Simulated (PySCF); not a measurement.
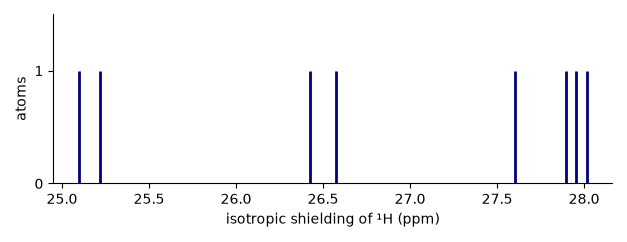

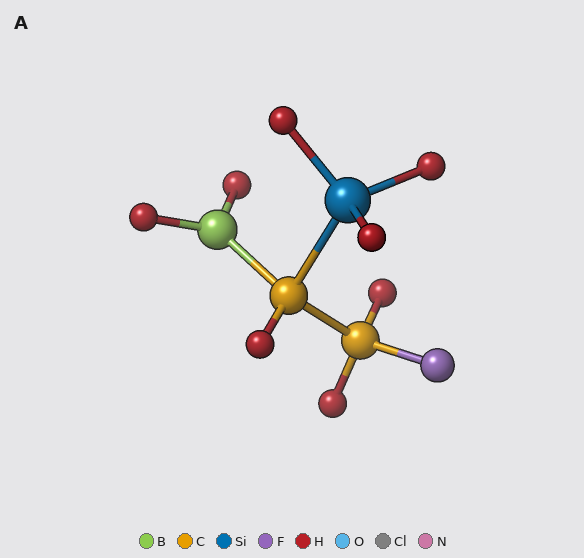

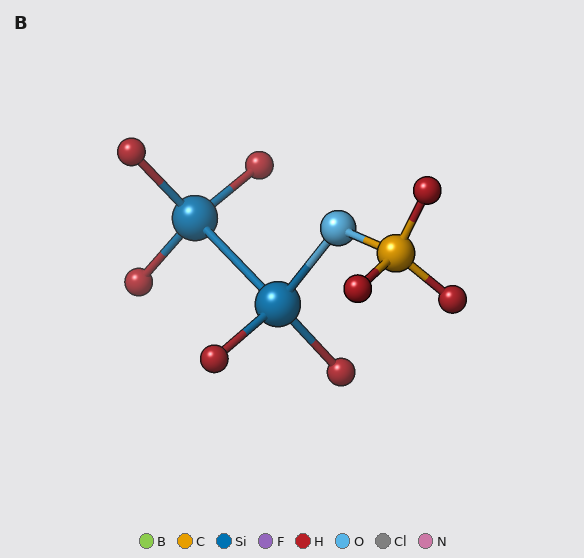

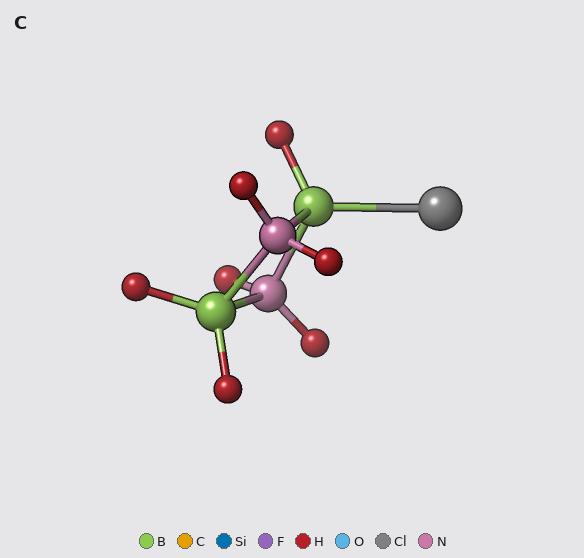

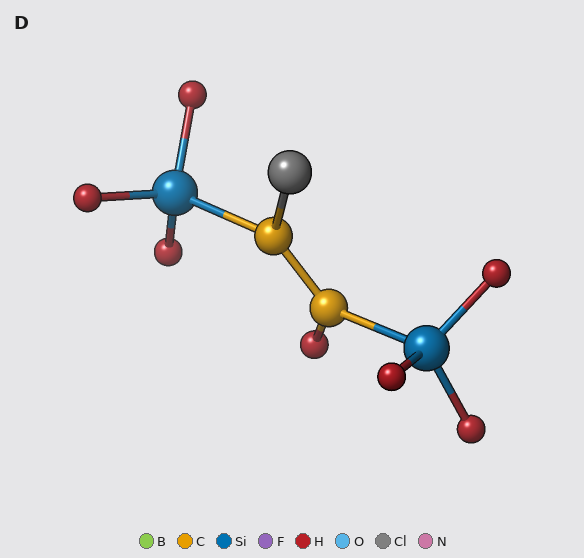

The sticks are computed shieldings of one of the molecules, for one fixed geometry (PBE0-D3(BJ)/def2-SVP) with near-equal lines merged to their mean. Low shielding means a high chemical shift. Method: GIAO B97-2/pcSseg-2 NMR shielding, non-relativistic, gas phase (PySCF 2.14.0).

Which molecule gives this pattern?

A, `B[C@H]([SiH3])CF`. Its 8 H atoms give lines at 25.10, 25.22, 26.42, 26.57, 27.60, 27.90, 27.95, 28.02 ppm.

Time and hardware: 4 timed runs behind this (B97-2/pcSseg-2 NMR shielding; inputs of 12 to 13 atoms) took 28 to 42 s of wall time each, on one thread of Arm Neoverse V1 or Arm Neoverse V2. The hosts were shared with other jobs, which can slow a run.
